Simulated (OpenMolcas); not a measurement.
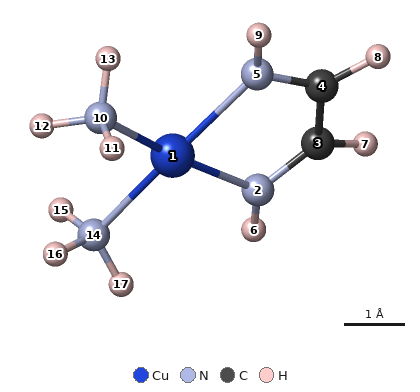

Figure 1. The structure (ball-and-stick view, seen at a tilt; atoms are numbered from 1 in the order of the input). Sticks mark near contacts. Bond lengths as drawn: Cu–N 2.01 to 2.02 Å, C–C 1.46 Å, C–H 1.09 Å, C–N 1.27 Å and H–N 1.02 Å.

**Single-point calculation of C2H10CuN4 (charge +2) (part 1 of 2)**

System: C2H10CuN4, charge +2, multiplicity 2.
Method: NEVPT2/ANO-R1, sfX2C (OpenMolcas 26.06).

The geometry comes from this level: GFN2-xTB.

Output
```
--- Start Module: gateway ---

                                              &GATEWAY

                       available to each process: 1.9 GB of memory, 1 thread

++    Symmetry information:
      ---------------------

                    Character Table for C1

                             E
                    a        1  x, y, xy, Rz, z, xz, Ry, yz, Rx, I
--

++    Basis set information:
      ----------------------

      Basis set label: CU.ANO-R...5S3P2D1F.

      Electronic valence basis set:
      ------------------
      Associated Effective Charge  29.000000 au
      Associated Actual Charge     29.000000 au
      Nuclear Model: Finite nucleus - Gaussian distribution
        Gaussian exponent, Xi/bohr**(-2):  2.76660E+08

      Shell  nPrim  nBasis  Cartesian Spherical Contaminant
         s      21       5        X
         p      13       3        X
         d       9       2                 X
         f       5       1                 X

      Basis set label: N.ANO-R...3S2P1D.

      Electronic valence basis set:
      ------------------
      Associated Effective Charge   7.000000 au
      Associated Actual Charge      7.000000 au
      Nuclear Model: Finite nucleus - Gaussian distribution
        Gaussian exponent, Xi/bohr**(-2):  6.28656E+08

      Shell  nPrim  nBasis  Cartesian Spherical Contaminant
         s      13       3        X
         p       8       2        X
         d       4       1                 X

      Basis set label: C.ANO-R...3S2P1D.

      Electronic valence basis set:
      ------------------
      Associated Effective Charge   6.000000 au
      Associated Actual Charge      6.000000 au
      Nuclear Model: Finite nucleus - Gaussian distribution
        Gaussian exponent, Xi/bohr**(-2):  6.80775E+08

      Shell  nPrim  nBasis  Cartesian Spherical Contaminant
         s      12       3        X
         p       7       2        X
         d       3       1                 X

      Basis set label: N.ANO-R...3S2P1D.

      Electronic valence basis set:
      ------------------
      Associated Effective Charge   7.000000 au
      Associated Actual Charge      7.000000 au
      Nuclear Model: Finite nucleus - Gaussian distribution
        Gaussian exponent, Xi/bohr**(-2):  6.28656E+08

      Shell  nPrim  nBasis  Cartesian Spherical Contaminant
         s      13       3        X
         p       8       2        X
         d       4       1                 X

      Basis set label: H.ANO-R...2S1P.

      Electronic valence basis set:
      ------------------
      Associated Effective Charge   1.000000 au
      Associated Actual Charge      1.000000 au
      Nuclear Model: Finite nucleus - Gaussian distribution
        Gaussian exponent, Xi/bohr**(-2):  2.12482E+09

      Shell  nPrim  nBasis  Cartesian Spherical Contaminant
         s       7       2        X
         p       4       1        X

      Basis set label: N.ANO-R...3S2P1D.

      Electronic valence basis set:
      ------------------
      Associated Effective Charge   7.000000 au
      Associated Actual Charge      7.000000 au
      Nuclear Model: Finite nucleus - Gaussian distribution
        Gaussian exponent, Xi/bohr**(-2):  6.28656E+08

      Shell  nPrim  nBasis  Cartesian Spherical Contaminant
         s      13       3        X
         p       8       2        X
         d       4       1                 X

      Basis set label: H.ANO-R...2S1P.

      Electronic valence basis set:
      ------------------
      Associated Effective Charge   1.000000 au
      Associated Actual Charge      1.000000 au
      Nuclear Model: Finite nucleus - Gaussian distribution
        Gaussian exponent, Xi/bohr**(-2):  2.12482E+09

      Shell  nPrim  nBasis  Cartesian Spherical Contaminant
         s       7       2        X
         p       4       1        X

      Basis set label: N.ANO-R...3S2P1D.

      Electronic valence basis set:
      ------------------
      Associated Effective Charge   7.000000 au
      Associated Actual Charge      7.000000 au
      Nuclear Model: Finite nucleus - Gaussian distribution
        Gaussian exponent, Xi/bohr**(-2):  6.28656E+08

      Shell  nPrim  nBasis  Cartesian Spherical Contaminant
         s      13       3        X
         p       8       2        X
         d       4       1                 X

      Basis set label: H.ANO-R...2S1P.

      Electronic valence basis set:
      ------------------
      Associated Effective Charge   1.000000 au
      Associated Actual Charge      1.000000 au
      Nuclear Model: Finite nucleus - Gaussian distribution
        Gaussian exponent, Xi/bohr**(-2):  2.12482E+09

      Shell  nPrim  nBasis  Cartesian Spherical Contaminant
         s       7       2        X
         p       4       1        X
--

++    Molecular structure info:
      -------------------------

                    ************************************************
                    **** Cartesian Coordinates / bohr, angstrom ****
                    ************************************************

     Center  Label                x              y              z                     x              y              z
        1      CU1             -0.484847      -0.489779       0.007049             -0.256570      -0.259180       0.003730
        2      N2               3.303903      -0.160381       0.218207              1.748350      -0.084870       0.115470
        3      C3               4.032128       2.108046      -0.072490              2.133710       1.115530      -0.038360
        4      C4               2.073653       4.050042       0.030916              1.097330       2.143190       0.016360
        5      N5              -0.190768       3.299556      -0.233324             -0.100950       1.746050      -0.123470
        6      H6               4.636840      -1.544322       0.117635              2.453710      -0.817220       0.062250
        7      H7               5.986123       2.663815      -0.377643              3.167720       1.409630      -0.199840
        8      H8               2.616609       6.010803       0.316964              1.384650       3.180780       0.167730
        9      H9              -1.584573       4.622006      -0.130221             -0.838520       2.445860      -0.068910
       10      N10             -4.271480      -0.357593       0.083753             -2.260370      -0.189230       0.044320
       11      H11             -4.902025      -0.230622       1.897890             -2.594040      -0.122040       1.004320
       12      H12             -5.055206      -1.926236      -0.707986             -2.675100      -1.019320      -0.374650
       13      H13             -4.954805       1.154755      -0.890269             -2.621970       0.611070      -0.471110
       14      N14             -0.322954      -4.275619      -0.054575             -0.170900      -2.262560      -0.028880
       15      H15             -0.216336      -4.911493      -1.867635             -0.114480      -2.599050      -0.988310
       16      H16             -1.873947      -5.068359       0.761824             -0.991650      -2.682060       0.403140
       17      H17              1.207724      -4.944638       0.899888              0.639100      -2.616590       0.476200

                    *************************************************
                    **** InterNuclear Distances / bohr, angstrom ****
                    *************************************************

     Atom centers         bohr        angstrom
   16 H16      14 N14     1.923674        1.017965
   17 H17      14 N14     1.923944        1.018108
   12 H12      10 N10     1.923985        1.018129
    6 H6        2 N2      1.924092        1.018185
    9 H9        5 N5
   13 H13      10 N10     1.924278        1.018284
   15 H15      14 N14
   11 H11      10 N10     1.924786        1.018553
    7 H7        3 C3      2.054287        1.087082
    8 H8        4 C4      2.054558        1.087225
    3 C3        2 N2      2.400120        1.270089
    5 N5        4 C4
    4 C4        3 C3      2.760011        1.460535
   17 H17      16 H16     3.087242        1.633698
   13 H13      12 H12     3.088011        1.634105
   16 H16      15 H15     3.112288        1.646952
   17 H17      15 H15     3.112592        1.647113
   12 H12      11 H11     3.112741        1.647192
   13 H13      11 H11     3.113821        1.647763
    9 H9        4 C4      3.706174        1.961223
    6 H6        3 C3      3.706969        1.961643
   10 N10       1 CU1     3.789716        2.005431
   14 N14       1 CU1     3.789800        2.005476
    5 N5        1 CU1     3.808323        2.015278
    2 N2        1 CU1     3.808899        2.015583
    7 H7        2 N2      3.940232        2.085081
    8 H8        5 N5      3.941452        2.085726
    8 H8        3 C3      4.169757        2.206541
    7 H7        4 C4      4.170848        2.207117
    4 C4        2 N2      4.390473        2.323338
    5 N5        3 C3      4.390719        2.323468
    7 H7        6 H6      4.446828        2.353160
    9 H9        8 H8      4.447321        2.353421
   16 H16      12 H12     4.706771        2.490716
    8 H8        7 H7      4.799837        2.539964
   15 H15       1 CU1     4.810207        2.545452
   11 H11       1 CU1     4.811850        2.546322
   16 H16       1 CU1     4.843829        2.563244
   12 H12       1 CU1     4.843848        2.563254
   13 H13       1 CU1     4.846669        2.564747
   17 H17       1 CU1     4.848477        2.565704
   17 H17       6 H6      4.892127        2.588802
   13 H13       9 H9      4.894687        2.590157
    5 N5        2 N2      4.938397        2.613287
    4 C4        1 CU1     5.211187        2.757641
    3 C3        1 CU1     5.211342        2.757723
    6 H6        1 CU1     5.230293        2.767752
    9 H9        1 CU1     5.230543        2.767884
   13 H13       5 N5      5.265719        2.786499
   17 H17       2 N2      5.267616        2.787502
   14 N14      12 H12     5.323604        2.817130
   16 H16      10 N10     5.329096        2.820036
   10 N10       5 N5      5.488852        2.904575
   14 N14       2 N2      5.492147        2.906319
   14 N14      10 N10     5.564254        2.944476
   10 N10       9 H9      5.662301        2.996361
   14 N14       6 H6      5.664733        2.997647
--

            Nuclear Potential Energy            564.25947447 au

--- Stop Module: gateway /rc=_RC_ALL_IS_WELL_ ---
--- Module gateway spent 2 seconds ---

--- Start Module: seward ---

                                              &SEWARD

                       available to each process: 1.9 GB of memory, 1 thread

               SEWARD will generate:
                  Multipole Moment integrals up to order  2
                  Kinetic Energy integrals
                  Nuclear Attraction integrals (finite nuclei - Gaussian type)
                  One-Electron Hamiltonian integrals
                  Velocity integrals
                  Relativistic X2C integrals
                  Orbital angular momentum around (  0.1166   0.1173   0.0011 )
                  Velocity quadrupole around (  0.1166   0.1173   0.0011 )
                  Atomic mean-field integrals
                  RI decomposed two-electron repulsion integrals stored Cholesky style
                   - acCD auxiliary basis
                   - CD Threshold:   1.00E-04

                   Integrals are discarded if absolute value <: 1.00E-14
                   Integral cutoff threshold is set to       <: 1.00E-16

            Nuclear Potential Energy            564.25947447 au

      Basis set specifications :
      Symmetry species         a
      Basis functions          165

--- Stop Module: seward /rc=_RC_ALL_IS_WELL_ ---
--- Module seward spent 11 seconds ---

--- Start Module: rasscf ---

                                              &RASSCF

                       available to each process: 1.9 GB of memory, 1 thread

      Header of the ONEINT file:
      --------------------------

      OrdInt status: non-squared

      Cartesian coordinates in angstrom:
      -----------------------------------------------------
      No.  Label        X            Y            Z
      -----------------------------------------------------
       1   CU1       -0.25657000  -0.25918000   0.00373000
       2   N2         1.74835000  -0.08487000   0.11547000
       3   C3         2.13371000   1.11553000  -0.03836000
       4   C4         1.09733000   2.14319000   0.01636000
       5   N5        -0.10095000   1.74605000  -0.12347000
       6   H6         2.45371000  -0.81722000   0.06225000
       7   H7         3.16772000   1.40963000  -0.19984000
       8   H8         1.38465000   3.18078000   0.16773000
       9   H9        -0.83852000   2.44586000  -0.06891000
      10   N10       -2.26037000  -0.18923000   0.04432000
      11   H11       -2.59404000  -0.12204000   1.00432000
      12   H12       -2.67510000  -1.01932000  -0.37465000
      13   H13       -2.62197000   0.61107000  -0.47111000
      14   N14       -0.17090000  -2.26256000  -0.02888000
      15   H15       -0.11448000  -2.59905000  -0.98831000
      16   H16       -0.99165000  -2.68206000   0.40314000
      17   H17        0.63910000  -2.61659000   0.47620000
      -----------------------------------------------------
      Nuclear repulsion energy =  564.25947447

++    Wave function specifications:
      -----------------------------

      Number of closed shell electrons          62
      Number of electrons in active shells      15
      Max number of holes in RAS1 space          0
      Max nr of electrons in RAS3 space          0
      Number of inactive orbitals               31
      Number of active orbitals                  8
      Number of secondary orbitals             126
      Spin quantum number                      0.5
      State symmetry                             1
--

++    Orbital specifications:
      -----------------------

      Symmetry species                           1
                                                 a
      Frozen orbitals                            0
      Inactive orbitals                         31
      Active orbitals                            8
      RAS1 orbitals                              0
      RAS2 orbitals                              8
      RAS3 orbitals                              0
      Secondary orbitals                       126
      Deleted orbitals                           0
      Number of basis functions                165
--

++    CI expansion specifications:
      ----------------------------

      Number of CSFs                             8
      Number of determinants                     8
      Number of root(s) required                 1
      Root chosen for geometry opt.              1
      CI root used                               1

      highest root included in the CI            1
      max. size of the explicit Hamiltonian      8
--

++    Optimization specifications:
      ----------------------------

      RASSCF algorithm: LK RI/DF
      Maximum number of macro iterations       200
      Maximum number of SX iterations          100
      Threshold for RASSCF energy            1.000E-08
      Threshold for max MO rotation          1.000E-01
      Threshold for max BLB element          1.000E-04
      Level shift parameter                  5.000E-01
      Make Quasi-Newton update
--

      The MO-coefficients are taken from the file:
      step2.RasOrb
      Title: RASSCF average (pseudo-natural) orbitals

      Total molecular charge    2.00

      ************************************************************************************************************************
      *                                            Wave function control section                                             *
      ************************************************************************************************************************

                                         RASSCF iterations: Energy and convergence statistics
                                         ----------------------------------------------------
```

The OpenMolcas run behind this (17 atoms in its input) needed 49 s of wall time on one thread of Arm Neoverse V2. Command: `pymolcas step8.input > step8.log`. The host was shared, so the time is rough.
